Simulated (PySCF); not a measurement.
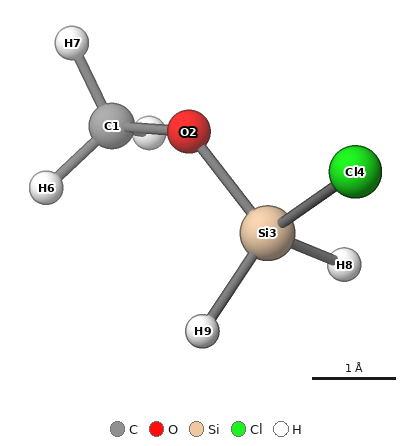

*The input geometry (ball-and-stick view, seen at a tilt; atoms are numbered from 1 in the order of the input).*

**CH₅ClOSi: geometry relaxation**

The run: geometry relaxation of CH₅ClOSi. Method and program: PBE0-D3(BJ)/def2-SVP geometry optimisation, gas phase (PySCF 2.14.0).

Input
```
{"job": {"xc": "PBE0", "basis": "def2-SVP", "d3": "d3bj", "grid": 1, "shake": 0.01, "kind": "geom"}, "charge": 0, "multiplicity": 1}
C     -1.383790     0.100010    -0.164250
O     -0.084120     0.483060    -0.411270
Si     1.268830    -0.147600     0.166920
Cl     2.710820     0.981570    -0.708190
H     -1.597810    -0.899630    -0.524240
H     -1.639420     0.188520     0.894890
H     -2.035740     0.814540    -0.715740
H      1.457760    -1.539430    -0.218580
H      1.361290     0.001820     1.646720
```

The first line tells a small driver script what to run in PySCF; the rest is the geometry in Å.

Machine: 1 CPU thread, shared host.

Command:
```bash
OMP_NUM_THREADS=1 python <driver script> task.json out
```

Log
```
step   0  E = -865.37236147  max force = 0.022183
step   1  E = -865.37609283  max force = 0.005526
step   2  E = -865.37637616  max force = 0.001506
step   3  E = -865.37641536  max force = 0.001044
step   4  E = -865.37643283  max force = 0.000877
step   5  E = -865.37642944  max force = 0.001239
step   6  E = -865.37643070  max force = 0.000796
step   7  E = -865.37644314  max force = 0.000768
step   8  E = -865.37644989  max force = 0.000856
step   9  E = -865.37645622  max force = 0.000701
step  10  E = -865.37646297  max force = 0.000295
optimisation converged
```

Trajectory as extended XYZ (Å, eV, eV/Å), 11 frames, from step=0 to step=10
```
9
Properties=species:S:1:pos:R:3:forces:R:3 step=0 energy=-23547.98138
C    -1.3838    0.1000   -0.1643   -0.8477   1.1407  -0.3985
O    -0.0841    0.4831   -0.4113   -0.6656   0.5780  -0.6201
Si    1.2688   -0.1476    0.1669    1.1360  -0.0369   0.8161
Cl    2.7108    0.9816   -0.7082    0.6146   0.2304  -0.1685
H    -1.5978   -0.8996   -0.5242   -0.1666  -0.6940  -0.1348
H    -1.6394    0.1885    0.8949   -0.1388  -0.1380   0.4090
H    -2.0357    0.8145   -0.7157    0.0225  -0.3904   0.2213
H     1.4578   -1.5394   -0.2186    0.0499  -0.6578  -0.1647
H     1.3613    0.0018    1.6467   -0.0043  -0.0320   0.0401
9
Properties=species:S:1:pos:R:3:forces:R:3 step=1 energy=-23548.08291
C    -0.0520    2.4398   -1.1465    0.2195  -0.1725   0.0115
O     1.2624    2.8472   -1.4292    0.0468   0.0331  -0.0103
Si    2.6752    2.2248   -0.8347   -0.0845   0.0420  -0.1386
Cl    4.2446    3.2971   -1.6517   -0.2842  -0.1275   0.0984
H    -0.2432    1.4021   -1.4839    0.0368   0.0702   0.0543
H    -0.2843    2.5030   -0.0682    0.0192  -0.0065   0.0108
H    -0.7514    3.0951   -1.6805   -0.0053   0.1036  -0.0587
H     2.8393    0.7984   -1.2397    0.0120   0.0327   0.0120
H     2.7244    2.3592    0.6473    0.0399   0.0248   0.0205
9
Properties=species:S:1:pos:R:3:forces:R:3 step=2 energy=-23548.09062
C    -0.0426    2.4420   -1.1456    0.0177  -0.0186  -0.0063
O     1.2647    2.8509   -1.4340    0.0659   0.0506  -0.0379
Si    2.6631    2.2155   -0.8337    0.0560   0.0356  -0.0363
Cl    4.2125    3.2899   -1.6596   -0.0775  -0.0432   0.0264
H    -0.2329    1.4063   -1.4811   -0.0116   0.0028   0.0122
H    -0.2674    2.5038   -0.0655   -0.0156   0.0011   0.0071
H    -0.7390    3.1062   -1.6787   -0.0128  -0.0113   0.0175
H     2.8298    0.7908   -1.2369   -0.0180  -0.0081   0.0192
H     2.7269    2.3613    0.6481   -0.0042  -0.0088  -0.0017
9
Properties=species:S:1:pos:R:3:forces:R:3 step=3 energy=-23548.09169
C    -0.0366    2.4461   -1.1443   -0.0090  -0.0112   0.0167
O     1.2686    2.8578   -1.4396   -0.0189   0.0537  -0.0434
Si    2.6605    2.2136   -0.8370    0.0492  -0.0031   0.0115
Cl    4.2091    3.2776   -1.6665   -0.0032  -0.0137  -0.0024
H    -0.2278    1.4105   -1.4785   -0.0059  -0.0081  -0.0017
H    -0.2566    2.5051   -0.0627   -0.0024   0.0066   0.0035
H    -0.7400    3.1086   -1.6703    0.0035  -0.0058   0.0058
H     2.8136    0.7856   -1.2329   -0.0103  -0.0123   0.0105
H     2.7242    2.3618    0.6447   -0.0030  -0.0060  -0.0004
9
Properties=species:S:1:pos:R:3:forces:R:3 step=4 energy=-23548.09217
C    -0.0300    2.4533   -1.1403   -0.0253  -0.0095   0.0227
O     1.2717    2.8697   -1.4472   -0.0451   0.0423  -0.0281
Si    2.6569    2.2114   -0.8429    0.0124  -0.0434   0.0432
Cl    4.2131    3.2504   -1.6806    0.0445   0.0073  -0.0232
H    -0.2224    1.4181   -1.4754   -0.0004  -0.0050  -0.0045
H    -0.2409    2.5079   -0.0563    0.0074   0.0084  -0.0020
H    -0.7412    3.1151   -1.6562    0.0060   0.0012  -0.0045
H     2.7855    0.7774   -1.2266   -0.0014  -0.0069  -0.0008
H     2.7224    2.3634    0.6385    0.0018   0.0056  -0.0028
9
Properties=species:S:1:pos:R:3:forces:R:3 step=5 energy=-23548.09207
C    -0.0227    2.4667   -1.1333   -0.0283  -0.0062   0.0122
O     1.2753    2.8866   -1.4555   -0.0368   0.0114   0.0067
Si    2.6515    2.2052   -0.8507   -0.0313  -0.0592   0.0466
Cl    4.2237    3.2002   -1.7060    0.0637   0.0194  -0.0316
H    -0.2185    1.4330   -1.4724    0.0026   0.0018  -0.0024
H    -0.2200    2.5142   -0.0462    0.0111   0.0094  -0.0055
H    -0.7421    3.1302   -1.6350    0.0090   0.0070  -0.0106
H     2.7424    0.7635   -1.2174    0.0035   0.0001  -0.0095
H     2.7252    2.3672    0.6293    0.0066   0.0163  -0.0059
9
Properties=species:S:1:pos:R:3:forces:R:3 step=6 energy=-23548.09211
C    -0.0206    2.4769   -1.1285   -0.0142   0.0013  -0.0053
O     1.2775    2.8942   -1.4569   -0.0109  -0.0149   0.0302
Si    2.6490    2.1978   -0.8542   -0.0410  -0.0355   0.0189
Cl    4.2322    3.1649   -1.7231    0.0405   0.0130  -0.0207
H    -0.2212    1.4449   -1.4703    0.0029   0.0051   0.0021
H    -0.2115    2.5222   -0.0403    0.0079   0.0078  -0.0043
H    -0.7400    3.1444   -1.6248    0.0051   0.0071  -0.0089
H     2.7176    0.7527   -1.2130    0.0022   0.0020  -0.0075
H     2.7320    2.3688    0.6240    0.0075   0.0142  -0.0045
9
Properties=species:S:1:pos:R:3:forces:R:3 step=7 energy=-23548.09245
C    -0.0223    2.4859   -1.1255    0.0092   0.0082  -0.0214
O     1.2791    2.8943   -1.4534    0.0196  -0.0284   0.0395
Si    2.6486    2.1886   -0.8547   -0.0244   0.0085  -0.0232
Cl    4.2390    3.1405   -1.7339   -0.0066  -0.0062   0.0006
H    -0.2293    1.4553   -1.4675    0.0002   0.0051   0.0069
H    -0.2127    2.5338   -0.0375   -0.0002   0.0050  -0.0001
H    -0.7355    3.1585   -1.6238   -0.0003   0.0032  -0.0028
H     2.7060    0.7428   -1.2125   -0.0022   0.0005   0.0011
H     2.7421    2.3670    0.6217    0.0046   0.0040  -0.0007
9
Properties=species:S:1:pos:R:3:forces:R:3 step=8 energy=-23548.09263
C    -0.0229    2.4982   -1.1225    0.0190   0.0127  -0.0276
O     1.2825    2.8944   -1.4490    0.0274  -0.0294   0.0398
Si    2.6480    2.1766   -0.8553   -0.0040   0.0327  -0.0440
Cl    4.2442    3.1107   -1.7465   -0.0286  -0.0140   0.0128
H    -0.2381    1.4688   -1.4628   -0.0023   0.0024   0.0075
H    -0.2143    2.5504   -0.0350   -0.0044   0.0037   0.0019
H    -0.7286    3.1764   -1.6241   -0.0029  -0.0005   0.0008
H     2.6901    0.7299   -1.2111   -0.0052  -0.0029   0.0072
H     2.7540    2.3614    0.6192    0.0010  -0.0046   0.0015
9
Properties=species:S:1:pos:R:3:forces:R:3 step=9 energy=-23548.09280
C    -0.0237    2.5030   -1.1225    0.0149   0.0102  -0.0204
O     1.2845    2.8916   -1.4455    0.0168  -0.0148   0.0272
Si    2.6488    2.1713   -0.8546    0.0074   0.0268  -0.0361
Cl    4.2443    3.1037   -1.7487   -0.0252  -0.0144   0.0120
H    -0.2432    1.4739   -1.4607   -0.0021   0.0004   0.0055
H    -0.2182    2.5589   -0.0358   -0.0044   0.0037   0.0016
H    -0.7243    3.1836   -1.6280   -0.0022  -0.0014   0.0007
H     2.6879    0.7247   -1.2109   -0.0048  -0.0041   0.0074
H     2.7591    2.3561    0.6196   -0.0003  -0.0064   0.0020
9
Properties=species:S:1:pos:R:3:forces:R:3 step=10 energy=-23548.09299
C    -0.0236    2.5151   -1.1223    0.0014   0.0004  -0.0056
O     1.2893    2.8891   -1.4401   -0.0042   0.0114   0.0071
Si    2.6492    2.1599   -0.8541    0.0151   0.0012  -0.0106
Cl    4.2456    3.0824   -1.7543   -0.0052  -0.0059   0.0039
H    -0.2516    1.4864   -1.4560   -0.0014  -0.0013   0.0019
H    -0.2231    2.5780   -0.0368   -0.0016   0.0044  -0.0004
H    -0.7156    3.1997   -1.6341    0.0008  -0.0010  -0.0018
H     2.6766    0.7127   -1.2090   -0.0031  -0.0042   0.0040
H     2.7680    2.3436    0.6197   -0.0018  -0.0051   0.0015
```

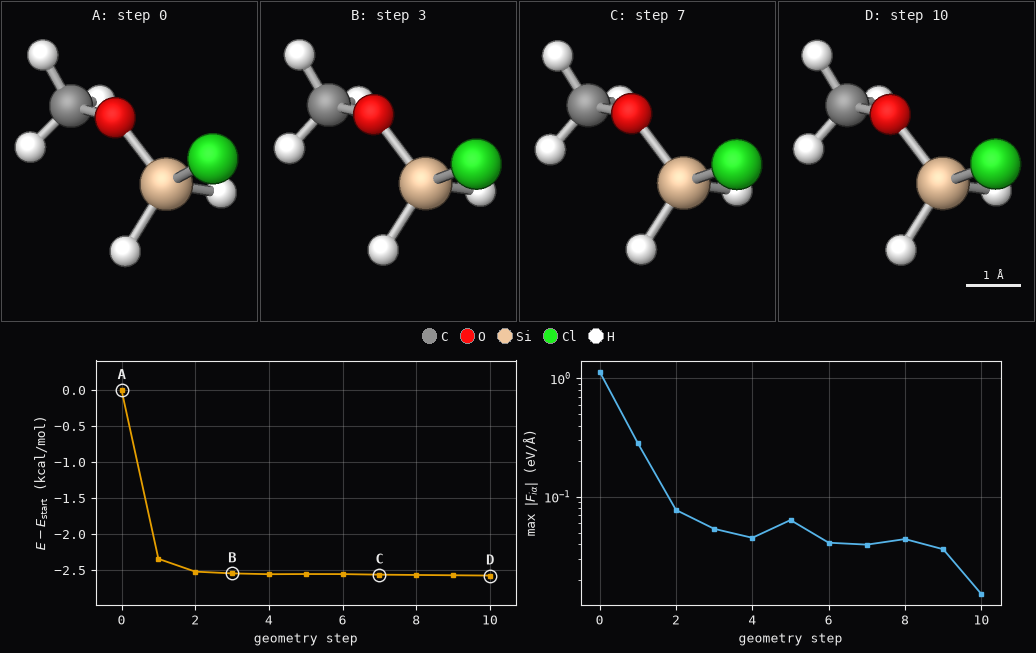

*Frames of the relaxation (ball-and-stick view, seen at a tilt) above the curves, on which the letters mark them (steps are counted from 0).*

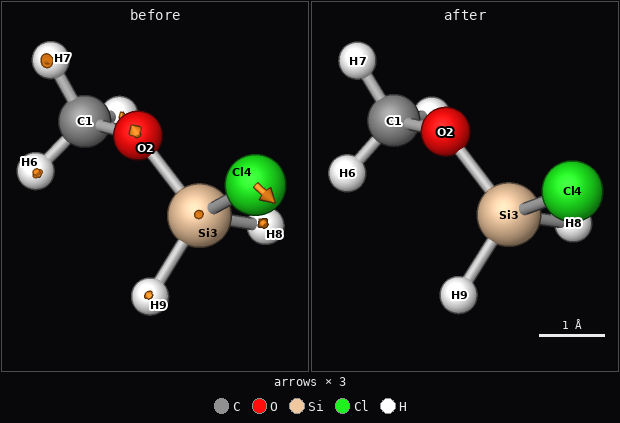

*Before (left) and after (right) the relaxation, at one scale (ball-and-stick view, seen at a tilt). The orange arrows give the displacements, magnified 3 times.*

The atom that moves furthest after the best rigid fit is Cl4 (0.15 Å). By element the largest moves are Cl 0.15 Å, H 0.10 Å, O 0.09 Å, Si 0.04 Å, C 0.02 Å. Among the contacts that change: O2–Si3 1.601 → 1.651 Å, Si3–H8 1.457 → 1.490 Å, C1–O2 1.377 → 1.402 Å, Si3–Cl4 2.030 → 2.052 Å. Among the angles that change: O2–Si3–Cl4 103.0° → 106.7°, C1–O2–Si3 128.6° → 125.0°, H5–C1–H6 110.5° → 108.2°. After 10 geometry steps the energy has fallen by 2.57 kcal/mol. Largest force component: 1.1 eV/Å at the start, 0.015 eV/Å at the end. (Atoms are counted from 1 in the order of the input.)

Summary

```json
{"quantity": "outcome", "value": "converged"}
{"quantity": "total energy", "value": "−865.376463 hartree"}
{"quantity": "dipole moment", "value": "2.50 D"}
{"quantity": "point group", "value": "C1"}
{"quantity": "wall time", "value": "25 s"}
{"quantity": "peak memory", "value": "0.38 GiB"}
```

Hardware: one thread of Arm Neoverse V2. The machine was shared with other jobs.
